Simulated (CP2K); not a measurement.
# Vinylallene: bond lengths and angles

Vinylallene (C₅H₆), its geometry optimised with PBE in CP2K. Hydrogen atoms carry no label.

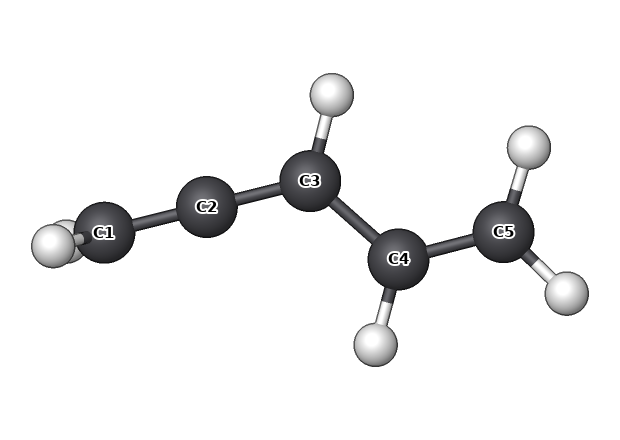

All atoms other than hydrogen lie in one plane, to within 0.01 Å. Among the bonds without hydrogen the shortest is a C–C bond with 1.308 Å, the longest a C–C bond with 1.458 Å. As a rule a carbon–carbon single bond measures about 1.54 Å, a double bond 1.34 Å and a triple bond 1.20 Å, so the lengths tell the bonds apart.

| bond | length (Å) |
| --- | --- |
| C1–C2 | 1.308 |
| C2–C3 | 1.321 |
| C3–C4 | 1.458 |
| C4–C5 | 1.345 |

| angle | degrees |
| --- | --- |
| C1–C2–C3 | 179.9 |
| C2–C3–C4 | 124.5 |
| C3–C4–C5 | 123.9 |

Cost of the run (CP2K, relaxation, PBE, C5H6, 11 atoms, basis TZV2P-MOLOPT): 3 min of wall time on 2 threads of Arm Neoverse V1, shared host.
